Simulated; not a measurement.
# Cd/MgO/TiB₂, plane by plane

A film of MgO between Cd and TiB₂, with empty space beyond the electrodes. The picture shows the structure after relaxing the atoms with PBE.

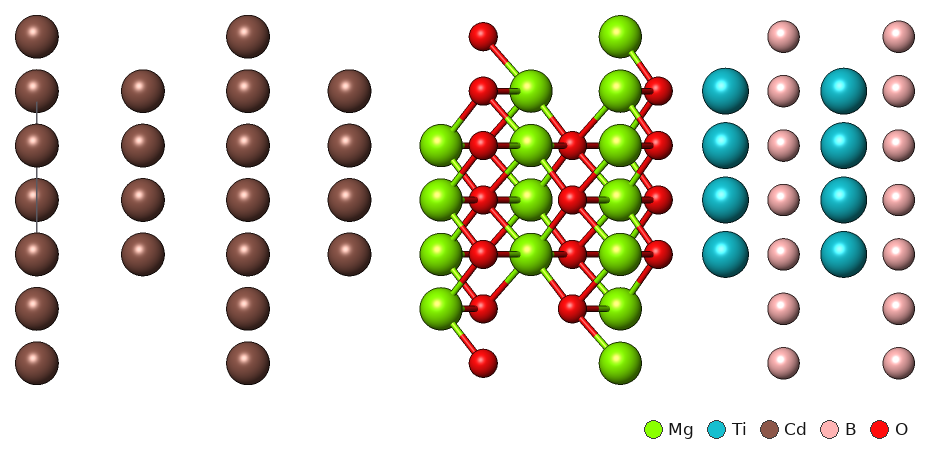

MgO has the rock-salt structure here. Left to right the picture shows four planes of Cd, six planes that each hold Mg or O, and four planes of TiB₂. From its first to its last plane the MgO film measures 6.00 Å. Next to it the electrodes' nearest planes stand 2.53 Å away on the left and 1.86 Å on the right. To share one net in the plane, the materials are stretched (+) or compressed (−) along the interface: Cd by −0.8 % and TiB₂ by −0.8 %.

| plane | atoms | distance to the next (Å) |
| --- | --- | --- |
| 1 | 1 Cd | 2.93 |
| 2 | 1 Cd | 2.90 |
| 3 | 1 Cd | 2.80 |
| 4 | 1 Cd | 2.53 |
| 5 | 1 Mg | 1.16 |
| 6 | 1 O | 1.32 |
| 7 | 1 Mg | 1.14 |
| 8 | 1 O | 1.32 |
| 9 | 1 Mg | 1.05 |
| 10 | 1 O | 1.86 |
| 11 | 1 Ti | 1.60 |
| 12 | 2 B | 1.66 |
| 13 | 1 Ti | 1.52 |
| 14 | 2 B |  |

Cost of the run (relaxation of atoms, PBE, Mg3Ti2Cd4B4O3, 16 atoms, k-mesh 12×12×1, cutoff 420 eV): 1.9 min of wall time on 4 threads of Arm Neoverse V1, shared host.
